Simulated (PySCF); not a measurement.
Si: atomic calculation

System: Si, configuration 1s2 2s2 2p6 3s2 3p2, multiplicity 3.
Method: unrestricted HF, STO-3G, non-relativistic, point nucleus (PySCF).

The input:
```python
from pyscf import gto, scf, dft, mp, cc
import basis_set_exchange as bse
mol = gto.M(atom="Si 0 0 0", charge=0, spin=2, symmetry="D2h",
            basis=gto.basis.parse(bse.get_basis("STO-3G", elements=["Si"], fmt="nwchem", header=False)))
mf = scf.UHF(mol)
mf.irrep_nelec = {'Ag': (3, 3), 'B1u': (2, 1), 'B2u': (2, 1), 'B3u': (1, 1)}
mf.kernel()
```

The script is an equivalent of what the driver set up; the driver started from orbitals of its own, so the log can be shorter than this script's would be, and it computed the properties (radii, ⟨L²⟩, response) afterwards. It held the occupations shell by shell, which the script's counts by irreducible representation don't always enforce.

Hardware: 1 thread of Arm Neoverse N1, 77 GiB of memory available, shared host.

The run was one of a batch that the task file lists, launched with:
```bash
OMP_NUM_THREADS=1 python <driver script> TASK.json OUT
```

Log (extracts):
```
damping factor = 0
level_shift factor = 0
DIIS = <class 'pyscf.scf.diis.CDIIS'>
diis_start_cycle = 1
diis_space = 10
diis_damp = 0
SCF conv_tol = 1e-09
SCF conv_tol_grad = None
number electrons alpha = 8  beta = 6
cycle= 1 E= -285.466216832669  delta_E= -8.53e-13  |g|= 2.65e-07  |ddm|= 6.68e-07
converged SCF energy = -285.466216832669  <S^2> = 2.0000033  2S+1 = 3.0000022
```

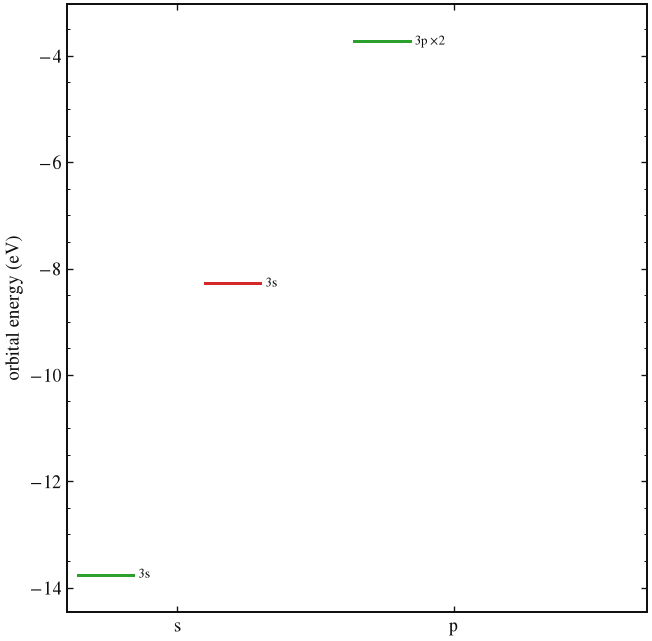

Figure 1. Orbital energies of the mean field, from the top down to −13.8 eV, by angular momentum, α spin at the left of each column and β at the right; ×n counts the orbitals under one label. The highest filled orbital is 3p α at −3.73 eV, the lowest empty one p α at 7.06 eV.

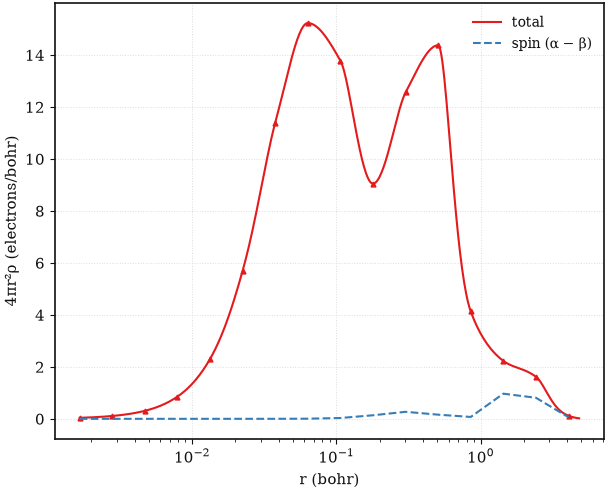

Figure 2. Spherically averaged radial density 4πr²ρ of the mean field and its spin part; markers are the stored points, which are sparse, and the line is a monotone interpolation between them. The largest stored value is 15.2 electrons/bohr at r = 0.063 bohr. Root-mean-square radii of the shells: 1s 0.130, 2s 0.606, 2p 0.608, 3p 2.18, 3s 2.19 bohr.

What the run reported:

```tsv
quantity	value
outcome	converged
total energy	−285.466217 hartree
kinetic energy	282.675012 hartree
−E/T (1 by the virial theorem at the basis-set limit)	1.0099
⟨S²⟩	2.000
⟨L²⟩	2.00
SCF iterations	1
```

What is odd here:

This input holds a deliberate oddity: minimal basis. The program ran to the end. Its numbers are those of this setting; this run alone doesn't show how far the oddity moves them.

Cost: the PySCF run behind this took 0.05 s (wall time) on one thread of Arm Neoverse N1. The machine was shared with other jobs. Work shared with other runs, such as the integrals, isn't counted.
